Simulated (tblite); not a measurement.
Frequency calculation of C4H12AlB3F2

- system: C4H12AlB3F2
- method: GFN2-xTB harmonic vibrations, gas phase (tblite 0.8.0)

It belongs to a series of runs on one base structure; here: H on C replaced by BF2.

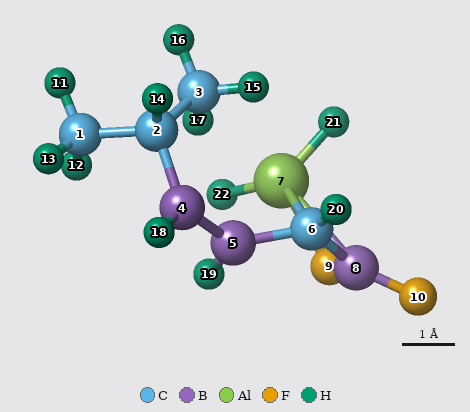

Fig. 1: The structure as given in the input (ball-and-stick view, seen at a tilt; atoms are numbered from 1 in the order of the input). Sticks mark near contacts.

Input file:
```
{"job": {"kind": "ir", "xc": "GFN2-xTB", "basis": "xTB"}, "charge": 0, "multiplicity": 1}
C     -2.719271     0.731821     0.206304
C     -1.772785    -0.453629    -0.049555
C     -0.873167    -0.656263     1.170462
B     -0.993142    -0.160393    -1.415839
B      0.563996     0.310860    -1.276541
C      1.727434    -0.670418    -1.057819
Al     1.836596     0.396799     0.892018
B      3.142886    -0.178765    -1.053805
F      3.339798     0.937903    -0.182181
F      4.286705    -0.606978    -1.535020
H     -3.294710     0.573404     1.117166
H     -2.146439     1.649795     0.319874
H     -3.412462     0.858501    -0.621560
H     -2.400296    -1.347502    -0.148918
H     -0.197843    -1.503889     1.027702
H     -1.456812    -0.833532     2.073913
H     -0.249709     0.235121     1.342734
H     -1.642688    -0.257096    -2.389513
H      0.827478     1.469768    -1.156807
H      1.552915    -1.703122    -1.342762
H      2.391903    -0.601529     1.931531
H      1.479201     1.828529     1.346197
```

The first line tells a small driver script what to run in tblite; the rest is the geometry in Å.

Run on 1 CPU thread, shared host.

Launch command:
```bash
OMP_NUM_THREADS=1 python <driver script> task.json out
```

The program's output:
```
mode    cm-1     km/mol
  1      37.8      0.11
  2      56.9      0.38
  3      89.1      2.47
  4     104.3      1.84
  5     119.7      2.89
  6     138.7      6.89
  7     174.0      9.07
  8     187.2      2.76
  9     218.9      1.38
 10     243.9     31.93
 11     286.9      1.72
 12     310.1      3.23
 13     336.6     31.23
 14     355.4     14.53
 15     380.6      1.49
 16     393.1     11.06
 17     437.9    110.59
 18     443.4     18.87
 19     483.2     16.85
 20     507.1     72.79
 21     574.3    117.42
 22     659.0     92.07
 23     683.0    165.40
 24     737.7    252.72
 25     770.9     31.97
 26     780.2    395.17
 27     842.1     17.37
 28     887.4     75.19
 29     932.0     20.47
 30     949.1      6.00
 31     950.8     22.67
 32     977.2     10.59
 33     981.2      6.43
 34     987.8    198.28
 35    1086.0     29.51
 36    1108.8     13.89
 37    1129.6      1.44
 38    1167.4      2.30
 39    1214.5     13.05
 40    1249.0      2.13
 41    1307.4      4.50
 42    1371.8      0.48
 43    1401.4    903.33
 44    1407.3     15.73
 45    1439.2      4.50
 46    1475.6      3.00
 47    1500.0      3.96
 48    1504.7      1.74
 49    1780.8    446.01
 50    1791.3    160.61
 51    2392.7    110.21
 52    2606.4    141.23
 53    2856.8     85.72
 54    2914.2     58.97
 55    2956.4     54.18
 56    2997.7     22.55
 57    3011.1     51.92
 58    3020.2     31.39
 59    3030.5     33.52
 60    3041.5     30.24
```

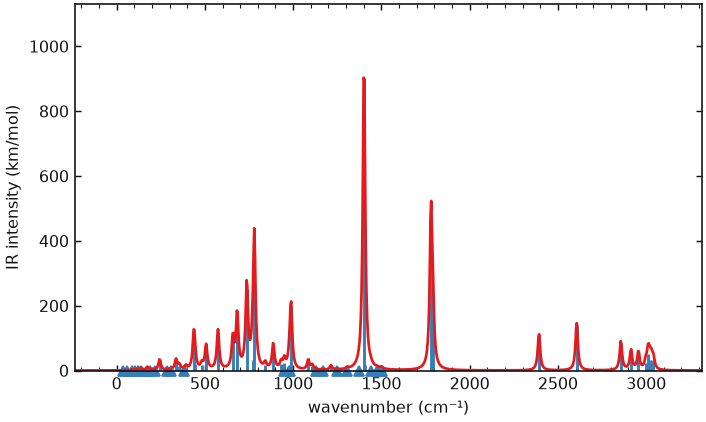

Fig. 2: Harmonic infrared spectrum, unscaled: sticks (degenerate modes added up, dark ones marked on the axis) with a Lorentzian envelope of 16 cm⁻¹ full width, scaled to the tallest stick. 60 modes from 38 to 3042 cm⁻¹, none imaginary. The strongest line is at 1401 cm⁻¹ (903 km/mol).

Results in brief:

- outcome: converged
- total energy: −788.9402 eV
- zero-point energy: 96.8970 kcal/mol
- wall time: 2 s
- peak memory: 0.19 GiB

Hardware: one thread of Arm Neoverse N1. The machine was shared with other jobs.
